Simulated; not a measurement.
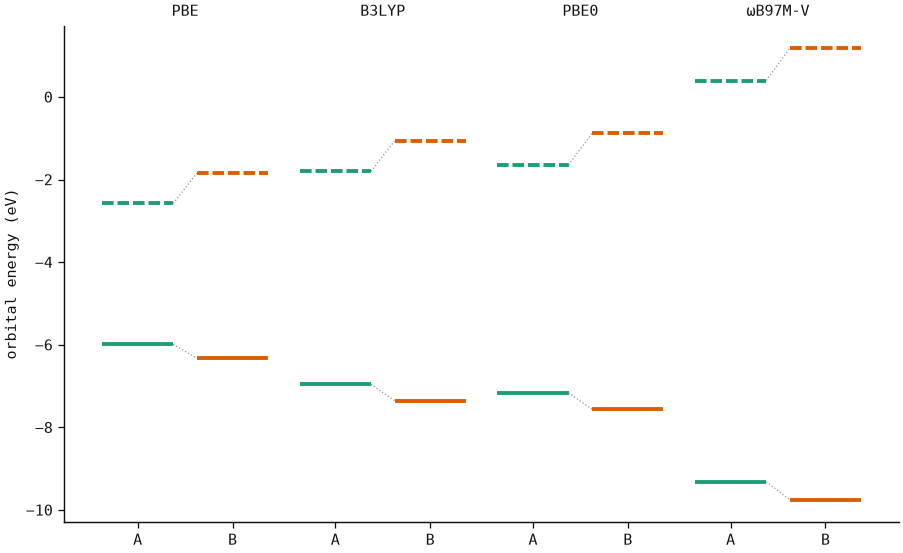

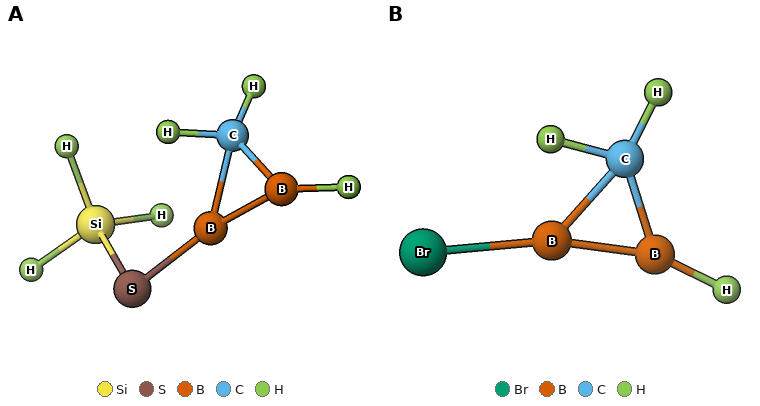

One change: A, CH₆B₂SSi (SMILES [SiH3]SB1BC1), becomes B, CH₃B₂Br (SMILES BrB1BC1). SiH₃S (bound through S) on B is replaced by Br. HOMO (solid) and LUMO (dashed) computed in def2-TZVPP at PBE0-D4/def2-TZVP geometries, both minima by their frequencies, gas phase. Empty levels above zero depend strongly on the basis.

Q: What does the change do to HOMO and LUMO?

A: PBE: the HOMO falls by 0.33 eV, the LUMO rises by 0.74 eV, and the separation goes from 3.41 to 4.48 eV. B3LYP: the HOMO falls by 0.40 eV, the LUMO rises by 0.74 eV, and the separation goes from 5.15 to 6.29 eV. PBE0: the HOMO falls by 0.40 eV, the LUMO rises by 0.77 eV, and the separation goes from 5.52 to 6.69 eV. ωB97M-V: the HOMO falls by 0.44 eV, the LUMO rises by 0.78 eV, and the separation goes from 9.71 to 10.93 eV.

Q: Do the functionals agree on the effect?

A: They agree on the direction for both levels; the HOMO shift lies between −0.44 and −0.33 eV and the LUMO shift between 0.74 and 0.78 eV, while the separations themselves differ by up to 6.4 eV between functionals.

Caveats: one conformer of each flexible molecule.
